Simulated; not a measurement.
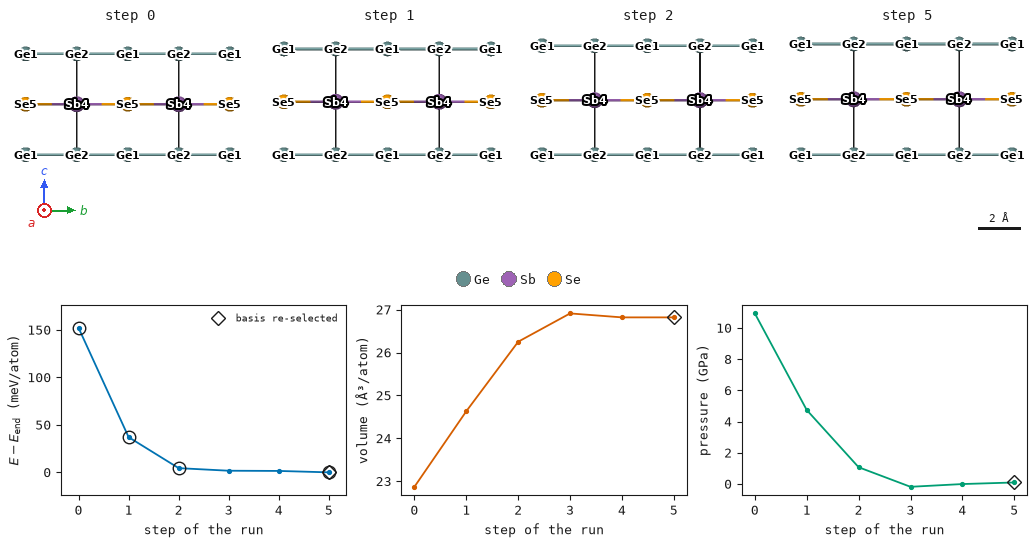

Frames of a relaxation of crystalline Ge₃SbSe (a generated structure, set up in P4/mmm) (coarse preliminary run), marked on the history of the run. Style: ball-and-stick. Shown: the cell of the calculation, along the a axis.

All numbers below come from DFT PBE, scalar-relativistic, plane waves, PAW.

The input:
```yaml
crystal:
  lattice:
    - [4.87565732, 0.0, 0.0]
    - [0.0, 4.87565732, 0.0]
    - [0.0, 0.0, 4.81049174]
  atoms:
    - { symbol: Ge, position: [0.0, 0.5, 0.0] }
    - { symbol: Ge, position: [0.5, 0.0, 0.0] }
    - { symbol: Ge, position: [0.0, 0.0, 0.0] }
    - { symbol: Sb, position: [0.0, 0.0, 0.5] }
    - { symbol: Se, position: [0.5, 0.5, 0.5] }
basis:
  ecutwfc: 420
kpoints:
  mp_grid: { grid: [4, 4, 4] }
hamiltonian:
  xc: pbe
scf:
  occupations: { method: gaussian, width: 0.1 }
  lower_state_search: "off"
output:
  forces: true
  stress: true
  eigenvalues: true
relax:
  adjacent_minimum: "off"
  f_tol: 0.04
  max_steps: 70
  cell: { stress_tol: 0.4 }
```

Run as
```bash
dft run input.yaml --threads 1 --pin off --max-ram 2560MiB --backend cpu --events-out ev --progress --plain --runs-dir out
```

Q: What happens along the run?

A: The atoms keep their places relative to the cell (all moves are under 0.005 Å). The volume changes by +17.3 %, with a = b 4.876 → 5.039 Å (+3.4 %), c 4.810 → 5.281 Å (+9.8 %). Some distances before and after: Ge3–Sb4 2.405 → 2.640 Å, Sb4–Se5 3.448 → 3.563 Å, Ge1–Ge3 2.438 → 2.520 Å. The space group stays P4/mmm (No. 123). After 4 accepted moves (5 points after the start) the energy has fallen by 152 meV per atom. All forces vanish by symmetry, so only the cell relaxes. Pressure: 10.93 GPa at the start and 0.10 GPa at the end. The SCF was repeated once at an unchanged geometry on a basis and grid sized afresh for the cell, which shifted the energy by 1.5 meV per atom at most. Energy changes below include the shifts from bases selected anew. From step 0 to 1: volume +7.7 %, energy −115 meV per atom. From step 1 to 2: volume +6.6 %, energy −32.6 meV per atom. From step 2 to 5: volume +2.2 %, energy −4.4 meV per atom.

```csv
step,"E − E(0), meV/atom","pressure, GPa","volume, Å³/atom",note
0,0.00,10.93,22.871,
1,-115.10,4.74,24.632,
2,-147.73,1.07,26.253,
3,-150.46,-0.18,26.912,
4,-150.68,0.00,26.820,
5,-152.17,0.10,26.820,"same geometry, new basis"
```

The PBE cell relaxation behind this (5 atoms in its input) took 36 s (wall time) on one thread of Arm Neoverse V2, with a peak memory of 0.44 GiB. The host was shared, so the time is rough. The program was a development build.
